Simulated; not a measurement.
# The ZrSi2N4 monolayer under a gate

Wanted: Fermi level and gate voltage of the ZrSi2N4 monolayer as it is charged.

Calculated with an electronic-structure code; plane-wave DFT, PBE-D3(BJ), built-in PAW, in the first sound run; inputs show where later runs differ.

## (1) The starting structure

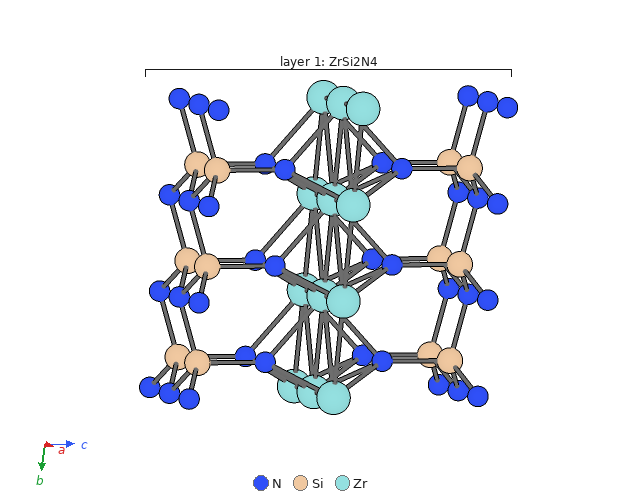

The cell as given, from the side, with the c axis across the page (nitrogen blue, silicon light orange, zirconium light teal). 2×3×1 cells are drawn. Bonds to atoms that aren't drawn are left out. Some periodic images of atoms are drawn too.

The cell holds 7 atoms: 4 N, 2 Si and 1 Zr. Cell: a = 2.920 Å, b = 2.920 Å, c = 45.964 Å, α = 90.0°, β = 90.0°, γ = 120.0°. Vacuum lies along c.

Coordinates:

```cif
data_structure
_symmetry_space_group_name_H-M 'P 1'
_symmetry_Int_Tables_number 1
_cell_length_a 2.9200
_cell_length_b 2.9200
_cell_length_c 45.9642
_cell_angle_alpha 90.000
_cell_angle_beta 90.000
_cell_angle_gamma 120.000
_cell_volume 339.40
loop_
_atom_site_label
_atom_site_type_symbol
_atom_site_fract_x
_atom_site_fract_y
_atom_site_fract_z
_atom_site_occupancy
N1 N 0.00000 0.00000 0.41880 1
Si2 Si 0.33333 0.66667 0.42902 1
N3 N 0.33333 0.66667 0.46709 1
Zr4 Zr 0.00000 0.00000 0.50000 1
N5 N 0.33333 0.66667 0.53291 1
Si6 Si 0.33333 0.66667 0.57098 1
N7 N 0.00000 0.00000 0.58120 1
```

## (2) Relaxation

The starting cell is a guess, so the in-plane lattice and the atoms are relaxed first, with the slab cut off from its images along the normal.

Input file input.yaml:

```yaml
crystal:
  lattice:
    - [2.92, 0.0, 0.0]
    - [-1.46, 2.5287941791, 0.0]
    - [0.0, 0.0, 45.9641524286]
  atoms:
    - { symbol: "N", position: [0.0, 0.0, 0.4188046332] }
    - { symbol: Si, position: [0.3333333333, 0.6666666667, 0.4290176418] }
    - { symbol: "N", position: [0.3333333333, 0.6666666667, 0.4670907903] }
    - { symbol: Zr, position: [0.0, 0.0, 0.5] }
    - { symbol: "N", position: [0.3333333333, 0.6666666667, 0.5329092097] }
    - { symbol: Si, position: [0.3333333333, 0.6666666667, 0.5709823582] }
    - { symbol: "N", position: [0.0, 0.0, 0.5811953668] }
  periodic: [true, true, false]
kpoints:
  mp_grid: { grid: [12, 12, 1] }
hamiltonian:
  xc: pbe
  dispersion: d3bj
scf:
  occupations: { method: fermi_dirac, width: 0.05 }
  convergence: { dr2_threshold: 1.0e-09 }
relax:
  f_tol: 0.004
  max_steps: 90
  cell: {}
output:
  write_potential: true
  write_density: true
  volumetric_format: npy
```

Command:

```bash
$ dft run input.yaml --threads 4 --pin off --max-ram 16384MiB --backend cpu --events-out ev --progress --plain --runs-dir out
```

Numbers of over 12 decimals in the logs are rounded to 6 here.

Log:

```text
Warning: relax.cell: scf.convergence.dr2_threshold = 1e-9 eV is looser than the 2.2951074002e-10 eV advised for a relaxation that steers and ends on the stress (1e-10 eV for each atom of the cell: 7, times the square of relax.cell.stress_2d_tol = 0.05 N/m over 17.5 Å (the atoms' height at the walk's start and 5 Å past either face), 2.863e-2 GPa, over a crystal's default 0.05). What an SCF threshold leaves in a stress goes as its square root, and in the free energy as the threshold itself, and one threshold admits the most on a small cell: [figures from the program's tests cut] Set scf.convergence.dr2_threshold to 2.2951074002e-10 eV or tighter. [rest of the remark cut]
Engine: dft, x86_64-unknown-linux-gnu
Pseudopotentials: kind: paw
Pseudopotential: N, paw, valence charge 5, recommended cutoff 420 eV (normal), N.paw
Pseudopotential: Si, paw, valence charge 4, recommended cutoff 420 eV (normal), Si.paw
Pseudopotential: Zr, paw, valence charge 12, recommended cutoff 420 eV (normal), Zr.paw
Functional definition: PBE
  parameter kappa = 0.804
  parameter beta = 0.066725
  exchange = pbe_x(kappa = kappa, mu = beta*pi^2/3)
  correlation = pbe_c(beta = beta)
Crystal: 7 atoms, lattice volume = 339.403 Å³
Basis set: ecut = 420 eV, 6573 PW (Γ), exchange–correlation on 40×40×640 points (8 copies of the dense FFT grid, shifted against one another)
Bands: 27, of which v1, the nominal top of the filled ones, is band 20 counted from 1 (19 counted from 0)
Symmetry: 12 space group operations
Space group: P-6m2 (ITA 187), of the structure as read, at distance tolerance 7.0e-5 Å
k-points: 19 of 144 (time reversal used)
Non-local potential: N, projectors of the file, l = 0: 2, l = 1: 2, l = 2: 1
Non-local potential: Si, projectors of the file, l = 0: 2, l = 1: 2, l = 2: 2
Non-local potential: Zr, projectors of the file, l = 0: 3, l = 1: 2, l = 2: 2, l = 3: 2
PAW form: soft (Blöchl's): semilocal exchange-correlation on the pseudo side does not see the compensation charge
PAW one-centre angular grid: N, 110 points (default); XC on 64 Gauss nodes
PAW one-centre angular grid: Si, 110 points (default); XC on 64 Gauss nodes
PAW one-centre angular grid: Zr, 590 points (default); XC on 64 Gauss nodes
Initial density: superposition of atomic densities (neutral atoms: chi_scale 0, normalization atom), corrected by the library's trained network
Initial wavefunctions: pseudopotential atomic-orbital guess
Functional: x = pbe(κ = 0.804, μ = 0.219515), c = pbe(β = 0.066725)
SCF iter   1: F=—  HF=-6998.461379 eV  |F-HF|=—  |Δ(HF+E_count)|=         —  Δρ=5.66e-3  dr2=1.16e-1  ethr=1.77e-3  ⟨swp⟩=12.8  Hψ=4410  notcnv=0  defer=7
preconditioner: auto → LDOS  [insulator: Δε(μ)=0.227 eV  Ē_g=11.352 eV  σ=0.050 eV  W_gap=0.81  n_scr=26 (ndim 8)  ℏωp=11.4 eV  f_vac=0.759  D(μ)=0.28/eV (n_scr^D=4)  ε∞_Penn≈2.0  β→1.0]
SCF iter   2: F=—  HF=-6998.525731 eV  |F-HF|=—  |Δ(HF+E_count)|=   6.44e-2  Δρ=1.03e-2  dr2=6.05e-1  ethr=2.91e-4  ⟨swp⟩=4.8  Hψ=1478  notcnv=0  defer=33  recentre
SCF iter   3: F=—  HF=-6998.453091 eV  |F-HF|=—  |Δ(HF+E_count)|=   7.26e-2  Δρ=2.78e-3  dr2=3.14e-2  ethr=2.91e-4  ⟨swp⟩=3.9  Hψ=949  notcnv=0  defer=33
SCF iter   4: F=—  HF=-6998.452227 eV  |F-HF|=—  |Δ(HF+E_count)|=   8.64e-4  Δρ=5.28e-4  dr2=2.91e-3  ethr=7.84e-5  ⟨swp⟩=3.2  Hψ=1065  notcnv=0  defer=33
SCF iter   5: F=—  HF=-6998.452122 eV  |F-HF|=—  |Δ(HF+E_count)|=   1.05e-4  Δρ=2.25e-4  dr2=1.66e-4  ethr=7.26e-6  ⟨swp⟩=3.5  Hψ=1116  notcnv=0  defer=33
SCF iter   6: F=—  HF=-6998.452201 eV  |F-HF|=—  |Δ(HF+E_count)|=   7.87e-5  Δρ=8.59e-5  dr2=2.03e-5  ethr=4.15e-7  ⟨swp⟩=3.3  Hψ=1140  notcnv=0  defer=33
SCF iter   7: F=—  HF=-6998.452086 eV  |F-HF|=—  |Δ(HF+E_count)|=   1.15e-4  Δρ=3.25e-5  dr2=5.20e-6  ethr=5.08e-8  ⟨swp⟩=3.1  Hψ=1080  notcnv=0  defer=33
SCF iter   8: F=—  HF=-6998.452089 eV  |F-HF|=—  |Δ(HF+E_count)|=   3.42e-6  Δρ=8.52e-6  dr2=2.13e-7  ethr=1.30e-8  ⟨swp⟩=3.3  Hψ=930  notcnv=0  defer=33
SCF iter   9: F=—  HF=-6998.452143 eV  |F-HF|=—  |Δ(HF+E_count)|=   5.37e-5  Δρ=2.18e-6  dr2=1.24e-8  ethr=5.32e-10  ⟨swp⟩=3.7  Hψ=1245  notcnv=0  defer=33
SCF iter  10: F=—  HF=-6998.452143 eV  |F-HF|=—  |Δ(HF+E_count)|=   1.54e-8  Δρ=7.79e-7  dr2=1.66e-9  ethr=3.11e-11  ⟨swp⟩=3.7  Hψ=1207  notcnv=0  defer=33
SCF iter  11: F=-6998.452143 eV  HF=-6998.452143 eV  |F-HF|=1.20e-9  |Δ(HF+E_count)|=   4.45e-8  Δρ=2.48e-7  dr2=2.06e-10  ethr=2.50e-12  ⟨swp⟩=12.8  Hψ=4388  notcnv=0
SCF 1 converged in 11 iterations: F = -6998.452143 eV  dr2 = 2.06e-10
  greatest PAW one-centre occupation: 0.996 electrons in one spin orbital (limit 2), on the Zr atom at site 3 (counted from 0), in its partial waves of l = 0
relax step   1: F+E_penalty+E_count = -6998.45214305 eV  Δ(F+E_penalty+E_count) = +0.000e0 eV  max|allowed force component| = 3.462e0 eV/Å  Δτ_max = 0.0000 Å  P = +16.971 N/m  Ω = 339.403 Å³  fix = [c, alpha, beta]  reactions: c +0.000 N/m  (11 SCF iters, accepted)
Crystal: 7 atoms, lattice volume = 348.194 Å³
Basis set: ecut = 420 eV, 6681 PW (Γ), exchange–correlation on 40×40×640 points (8 copies of the dense FFT grid, shifted against one another)
Initial density: handed on by an earlier stage of this run
Initial wavefunctions: those handed on with the density
SCF iter   1: F=—  HF=-6999.936760 eV  |F-HF|=—  |Δ(HF+E_count)|=         —  Δρ=1.71e-2  dr2=1.31e0  ethr=3.10e-3  ⟨swp⟩=14.7  Hψ=3727  notcnv=0  defer=4
preconditioner: auto → Resta (q_TF=auto, 1.902 Å⁻¹)  ε∞=1.9  [insulator: Δε(μ)=0.895 eV  Ē_g=11.683 eV  σ=0.050 eV  W_gap=1.00  n_scr=26 (ndim 8)  ℏωp=11.3 eV  f_vac=0.772  D(μ)=0.00/eV (n_scr^D=0)  ε∞_Penn≈1.9  vacuum switching on, ρ_ref=9.9e-3 e/Å³]
SCF iter   2: F=—  HF=-6999.704588 eV  |F-HF|=—  |Δ(HF+E_count)|=   2.32e-1  Δρ=7.40e-3  dr2=3.71e-1  ethr=3.10e-3  ⟨swp⟩=5.0  Hψ=1295  notcnv=0  defer=24
SCF iter   3: F=—  HF=-6999.655388 eV  |F-HF|=—  |Δ(HF+E_count)|=   4.92e-2  Δρ=5.08e-3  dr2=8.06e-2  ethr=9.27e-4  ⟨swp⟩=5.5  Hψ=1374  notcnv=0  defer=25
SCF iter   4: F=—  HF=-6999.649137 eV  |F-HF|=—  |Δ(HF+E_count)|=   6.25e-3  Δρ=2.77e-3  dr2=1.97e-2  ethr=2.02e-4  ⟨swp⟩=4.1  Hψ=1200  notcnv=0  defer=25
SCF iter   5: F=—  HF=-6999.646576 eV  |F-HF|=—  |Δ(HF+E_count)|=   2.56e-3  Δρ=7.81e-4  dr2=1.34e-3  ethr=4.93e-5  ⟨swp⟩=3.1  Hψ=1119  notcnv=0  defer=25
SCF iter   6: F=—  HF=-6999.646787 eV  |F-HF|=—  |Δ(HF+E_count)|=   2.11e-4  Δρ=2.39e-4  dr2=1.48e-4  ethr=3.35e-6  ⟨swp⟩=3.4  Hψ=1133  notcnv=0  defer=25
SCF iter   7: F=—  HF=-6999.646817 eV  |F-HF|=—  |Δ(HF+E_count)|=   2.93e-5  Δρ=5.65e-5  dr2=6.23e-6  ethr=3.70e-7  ⟨swp⟩=3.4  Hψ=1081  notcnv=0  defer=25
[...]
relax step   5: F+E_penalty+E_count = -6999.84258943 eV  Δ(F+E_penalty+E_count) = -1.483e-3 eV  max|allowed force component| = 1.321e-2 eV/Å  Δτ_max = 0.0051 Å  P = -0.032 N/m  Ω = 364.711 Å³  energy of the carried Pulay correction = -1.566e-2 eV  fix = [c, alpha, beta]  reactions: c +0.000 N/m  (8 SCF iters, accepted)
relax step   6: F+E_penalty+E_count = -6999.84262583 eV  Δ(F+E_penalty+E_count) = -3.640e-5 eV  max|allowed force component| = 1.372e-4 eV/Å  Δτ_max = 0.0003 Å  P = -0.002 N/m  Ω = 364.663 Å³  energy of the carried Pulay correction = -1.563e-2 eV  fix = [c, alpha, beta]  reactions: c +0.000 N/m  (6 SCF iters, accepted)
relax step   7: F+E_penalty+E_count = -6999.86775989 eV  Δ(F+E_penalty+E_count) = -2.513e-2 eV  max|allowed force component| = 1.747e-3 eV/Å  Δτ_max = 0.0000 Å  P = +0.589 N/m  Ω = 364.663 Å³  fix = [c, alpha, beta]  reactions: c +0.000 N/m  stress off target by 5.89e-1 N/m on what of the cell is left free  SCF on the basis re-selected at this cell (its energy is not comparable with the rows above)  (7 SCF iters)
relax step   8: F+E_penalty+E_count = -6999.86761840 eV  Δ(F+E_penalty+E_count) = +1.415e-4 eV  max|allowed force component| = 2.465e-3 eV/Å  Δτ_max = 0.0020 Å  P = +0.046 N/m  Ω = 365.386 Å³  energy of the carried Pulay correction = -4.532e-4 eV  fix = [c, alpha, beta]  reactions: c +0.000 N/m  (8 SCF iters, accepted)
relax step   9: F+E_penalty+E_count = -6999.86808256 eV  Δ(F+E_penalty+E_count) = -4.642e-4 eV  max|allowed force component| = 2.470e-3 eV/Å  Δτ_max = 0.0000 Å  P = +0.050 N/m  Ω = 365.386 Å³  fix = [c, alpha, beta]  reactions: c +0.000 N/m  stress off target by 5.02e-2 N/m on what of the cell is left free  SCF on the basis re-selected at this cell (its energy is not comparable with the rows above)  (5 SCF iters)
relax step  10: F+E_penalty+E_count = -6999.86804515 eV  Δ(F+E_penalty+E_count) = +3.741e-5 eV  max|allowed force component| = 1.836e-5 eV/Å  Δτ_max = 0.0001 Å  P = +0.001 N/m  Ω = 365.451 Å³  energy of the carried Pulay correction = -3.991e-5 eV  fix = [c, alpha, beta]  reactions: c +0.000 N/m  (5 SCF iters, accepted)
iter 1 solved again at ethr=3.63e-7 eV; its pass at ethr=3.10e-3 eV (dr2=1.45e-4 eV) is discarded
SCF iter   1: F=—  HF=-6999.867881 eV  |F-HF|=—  |Δ(HF+E_count)|=         —  Δρ=2.52e-6  dr2=1.19e-8  ethr=3.63e-7  ⟨swp⟩=6.6  Hψ=7189  notcnv=0
eigensolver tolerance schedule: the retry pair's looser diagonalisation over-reported the residual by 12230.64 of it (diagonalisation noise at an unbounded share of the residual, at the tolerance the schedule requests for it); recorded, not acted on — ethr = c·dr2/N_el stays at c = 1.0e-1
preconditioner: auto → Resta (q_TF=auto, 1.887 Å⁻¹)  ε∞=1.9  [insulator: Δε(μ)=1.291 eV  Ē_g=11.603 eV  σ=0.050 eV  W_gap=1.00  n_scr=26 (ndim 8)  ℏωp=11.0 eV  f_vac=0.770  D(μ)=0.00/eV (n_scr^D=0)  ε∞_Penn≈1.9  vacuum switching on, ρ_ref=9.8e-3 e/Å³]
SCF iter   2: F=—  HF=-6999.868089 eV  |F-HF|=—  |Δ(HF+E_count)|=   2.08e-4  Δρ=1.59e-6  dr2=8.75e-9  ethr=2.97e-11  ⟨swp⟩=6.5  Hψ=2221  notcnv=0
SCF iter   3: F=—  HF=-6999.868089 eV  |F-HF|=—  |Δ(HF+E_count)|=   1.40e-9  Δρ=8.53e-7  dr2=1.26e-9  ethr=2.19e-11  ⟨swp⟩=2.9  Hψ=816  notcnv=0
SCF iter   4: F=-6999.868089 eV  HF=-6999.868089 eV  |F-HF|=2.30e-10  |Δ(HF+E_count)|=  2.27e-11  Δρ=6.08e-7  dr2=6.29e-10  ethr=2.50e-12  ⟨swp⟩=19.2  Hψ=5036  notcnv=0
SCF 11 converged in 4 iterations: F = -6999.868089 eV  dr2 = 6.29e-10
relax step  11: F+E_penalty+E_count = -6999.86808945 eV  Δ(F+E_penalty+E_count) = -4.430e-5 eV  max|allowed force component| = 5.289e-5 eV/Å  Δτ_max = 0.0000 Å  P = +0.001 N/m  Ω = 365.451 Å³  fix = [c, alpha, beta]  reactions: c +0.000 N/m  stress off target by 1.00e-3 N/m on what of the cell is left free  SCF on the basis re-selected at this cell (its energy is not comparable with the rows above)  (4 SCF iters)
basis re-selected at this cell: Δ(F+E_penalty+E_count) = -4.430e-5 eV, ΔP = +0.000 N/m vs the last step (what re-selecting the basis moved, of the pressure what is left beyond the Pulay correction that the steps carried, after the strain that the cell walked since its last selection, with what the two solves' SCF thresholds leave and, on support functions, any second-order correction that the steps lacked; it is no m [...]
WARN: The output density's exchange-correlation potential varies sharply where the density is thin. Do not read a vacuum level from v_tot or v_xc, or from such a field of the output density. On a cell that repeats whose density bears no net charge and no dipole along the vacuum's axis use v_es (v_loc + v_h of the components); under efield.dipole_correction with no amplitude use v_es + v_field, which holds any externa [...]
SCF converged after 4 iterations
Free energy (F): -6999.868089 eV
Harris-Foulkes:  -6999.868089 eV  (|F-HF|=2.30e-10)
Internal energy: -6999.868089 eV  (E = F + TS)
E sigma→0 (E₀):  -6999.868089 eV
Entropy (-TS):   -0.000001 eV (-0.000 meV/atom)
Fermi energy:    -5.618454 eV
--- Per-component energies (eV) ---
  E_band       = -706.261669
  E_kinetic    = 959.077727
  E_local      = -161844.064892  (includes V_loc(G=0)·N_el)
  E_nonlocal   = 306.081654
  E_hartree    = 80316.510449
  E_xc         = -518.876723
  E_vxc        = -598.734166  (∫ρ·V_xc dr)
  E_paw        = -4488.644578  (= ΣΔE_a)
  E_vpaw       = -161.642512  (= ΣTr[D̂ρ^β])
  E_aug_tail   = 0.000429  (compensation charges beyond the density's cutoff)
  E_ewald      = 78271.779146
  E_disp       = -1.731301  (pairwise vdW)
  E_smearing   = -0.000001  (= −TS)
  E_closure    = -0.000000  (closes the sum)
  Σ components = -6999.868089   (vs F -6999.868089, Δ=0.00e0)
--- Forces (eV/Å), atoms counted from 1 ---
  atom   1  N      0.00000000    -0.00000000     0.00001144
  atom   2  Si    -0.00000000     0.00000000     0.00002015
  atom   3  N     -0.00000000    -0.00000000    -0.00005289
  atom   4  Zr    -0.00000000    -0.00000000     0.00000000
  atom   5  N     -0.00000000    -0.00000000     0.00005289
  atom   6  Si    -0.00000000     0.00000000    -0.00002015
  atom   7  N      0.00000000    -0.00000000    -0.00001144
  max |Σ_I F_I| component: 2.59e-16 eV/Å
--- 2D stress c σ (N/m, compression-positive) ---
        0.001000       0.000000       0.000000
        0.000000       0.001000       0.000000
        0.000000       0.000000       0.000000
  P = ½ c Tr σ = 0.0010 N/m
--- Band table (eV; the first three rows and the last of 19) ---
  k-point 0: bands = [... 16 lower, -8.4557, -7.2998, -7.2813, -7.2813, -4.1071, -2.2309, -1.9791, -1.3085, ... 3 higher]
  k-point 1: bands = [... 16 lower, -8.3394, -7.4717, -7.3907, -7.1143, -4.0613, -2.2157, -1.9966, -1.2654, ... 3 higher]
  k-point 2: bands = [... 16 lower, -8.0209, -7.6726, -7.6694, -7.1285, -4.3550, -2.0869, -1.6614, -1.1271, ... 3 higher]
  k-point 18: bands = [... 16 lower, -8.9584, -8.6657, -6.9490, -6.1970, -4.3583, -1.5370, -0.8491, 0.4125, ... 3 higher]
  the weakly bound empty levels are not read free of the cell's end (no_gap_told)
--- Relaxed structure (8 steps of the walk, 8 accepted, 3 SCFs on fresh bases) ---
  F+E_penalty+E_count = -6999.86808945 eV   max|allowed force component| = 5.289e-5 eV/Å   (the final SCF, on the basis selected at the relaxed cell)
  cell:  # Å, volume = 365.4505 Å³
    - [3.029977, 0, 0.0]
    - [-1.514989, 2.624037, 0.0]
    - [0.0, 0.0, 45.9641524286]
  atoms:
    - { symbol: N, position: [1.0573552618554987e-17, -5.135725556199064e-17, 0.424357] }
    - { symbol: Si, position: [0.333333, 0.666667, 0.434753] }
    - { symbol: N, position: [0.333333, 0.666667, 0.472543] }
    - { symbol: Zr, position: [1.0573552618554987e-17, -5.135725556199064e-17, 0.500000] }
    - { symbol: N, position: [0.333333, 0.666667, 0.527457] }
    - { symbol: Si, position: [0.333333, 0.666667, 0.565247] }
    - { symbol: N, position: [1.0573552618554987e-17, -5.135725556199064e-17, 0.575643] }
```

Wall time 87 s (4 threads of Intel Xeon Platinum 8259CL at 2.50GHz (Skylake/Cascade Lake), shared host); peak memory 0.84 GiB; 5.5 min of CPU time.

Relaxation path:

```tsv
step	energy less that of the first step (eV)	largest force component (eV/Å)	volume (Å³)
1	0.0000	3.4622	339.40
2	-1.1945	0.8549	348.19
3	-1.3735	0.6773	362.06
4	-1.3890	0.2122	364.66
5	-1.3904	0.0132	364.71
6	-1.3905	0.0001	364.66
7*	-1.4156	0.0017	364.66
8	-1.4155	0.0025	365.39
9*	-1.4159	0.0025	365.39
10	-1.4159	0.0000	365.45
11*	-1.4159	0.0001	365.45
```

Relaxation steps marked * repeat the geometry before them on a plane-wave basis chosen anew for their cell, so energy and pressure can jump there.

Forces are held to the 12 operations that the run works with; a distortion that breaks them can't arise in this run.

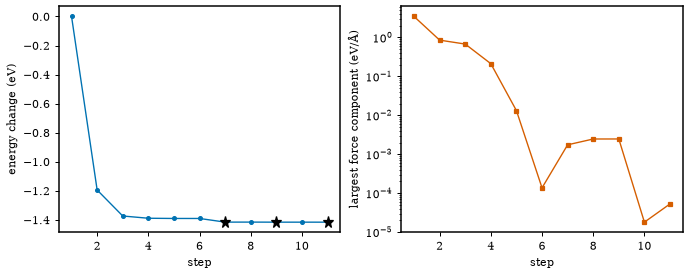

Energy and largest force along the relaxation. Stars mark steps on a basis chosen anew.

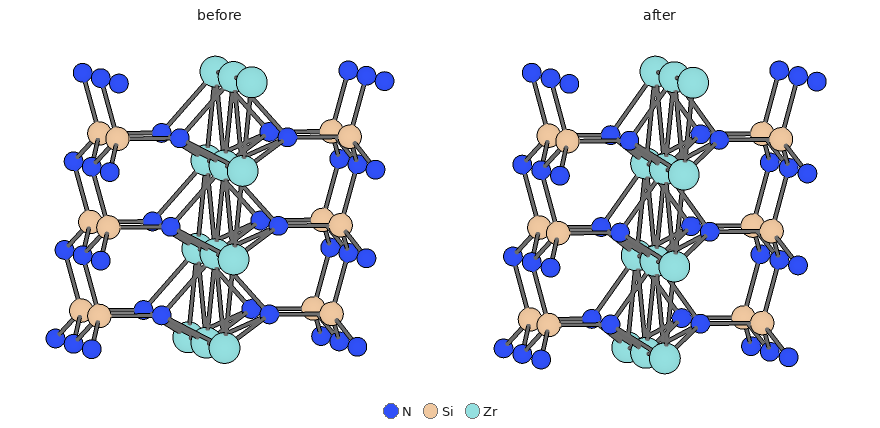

The structure before and after the relaxation, drawn at the same scale. Bonds to atoms that aren't drawn are left out.

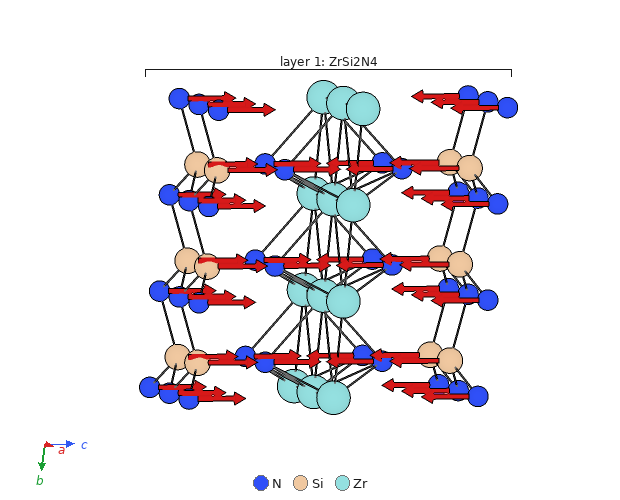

Displacements in the relaxation, exaggerated, measured against the changing cell; the longest in the cell stands for 0.26 Å. Bonds to atoms that aren't drawn are left out. 2×3×1 cells are drawn. Some periodic images of atoms are drawn too.

```tsv
cell as run	before	after	change
a (Å)	2.920	3.030	+3.8 %
b (Å)	2.920	3.030	+3.8 %
```

The atoms that moved most (Å, along periodic axes as changes of fractional coordinates times the final cell, across vacuum about the mean position):

```tsv
atom	dx	dy	dz	length
Si6	0.000	0.000	-0.264	0.264
Si2	0.000	0.000	0.264	0.264
N7	0.000	0.000	-0.255	0.255
N1	0.000	0.000	0.255	0.255
N5	0.000	0.000	-0.251	0.251
N3	0.000	0.000	0.251	0.251
```

Final coordinates:

```xyz
7
Lattice="3.0300 0.0000 0.0000 -1.5150 2.6240 0.0000 0.0000 0.0000 45.9642" Properties=species:S:1:pos:R:3
N     0.0000    0.0000   19.5052
Si    0.0000    1.7494   19.9831
N     0.0000    1.7494   21.7200
Zr    0.0000    0.0000   22.9821
N     0.0000    1.7494   24.2441
Si    0.0000    1.7494   25.9811
N     0.0000    0.0000   26.4589
```

The lattice constant a goes from 2.920 to 3.030 Å.

(Part 1 of 3 ends here.)

[Logs are printed without paths, hosts, clocks, repeated set-up lines and the standing remarks that a program may print on its own settings, such as how far it seeks lower states.]

[Hosts, paths, dates, database ids (printed as entryN), source tags and the programs' standing remarks are cut or masked in the printed files.]

[Maps of the electrostatic potential energy from the program leave out the sawtooth potential of an applied field or a dipole correction, so their vacuum need not be flat; planar profiles and work functions include it.]
